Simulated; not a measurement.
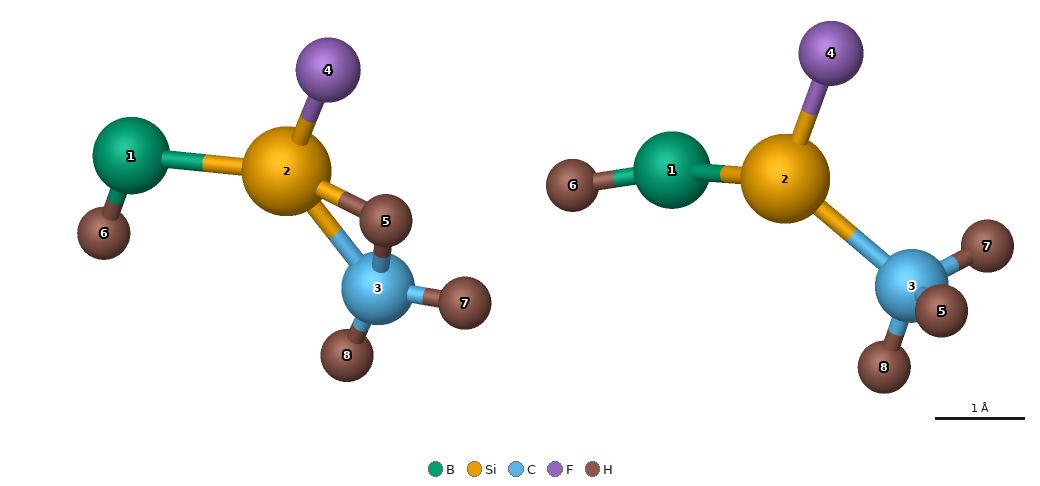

Two geometries of CH$_{4}$BFSi, drawn at one scale. One is the start of a relaxation, the other its converged end. The picture is a ball-and-stick view, seen at a tilt.

All numbers below come from RKS PBE-D4/def2-SVP. Settings: force threshold 0.03 eV/Å; at most 250 steps.

**Which geometry has the lower energy?**

The right one is the relaxed one. Over 10 accepted moves (11 points after the start) the energy falls by 5.484 eV. Largest force component: 6.2 eV/Å at the start, 0.022 eV/Å at the end. The line search rejected the trial step at point 10 of the run, counted from 0. The largest move after the best rigid fit is that of H5, 1.17 Å. By element the largest moves are H 1.17 Å, B 0.50 Å, C 0.37 Å, F 0.35 Å, Si 0.28 Å. Some distances before and after: Si2–H5 1.420 → 2.497 Å, Si2–C3 1.708 → 1.879 Å, C3–H5 1.234 → 1.109 Å, B1–Si2 1.958 → 1.882 Å. Bonds break, among them: Si2–H5 (1.42 → 2.50 Å). Bond angles that change, for instance: Si2–C3–H5 54.9° → 110.8°, H5–C3–H8 162.5° → 108.4°, H5–C3–H7 74.0° → 108.6°.

Cost: the run behind this (8 atoms in its input) took 17 s on 2 threads of Arm Neoverse V2. The command was `dft run in.yaml --threads 2 --pin off --events-out ev --progress --plain --max-ram 4352MiB`. The host was shared with other jobs. The program was a development build.
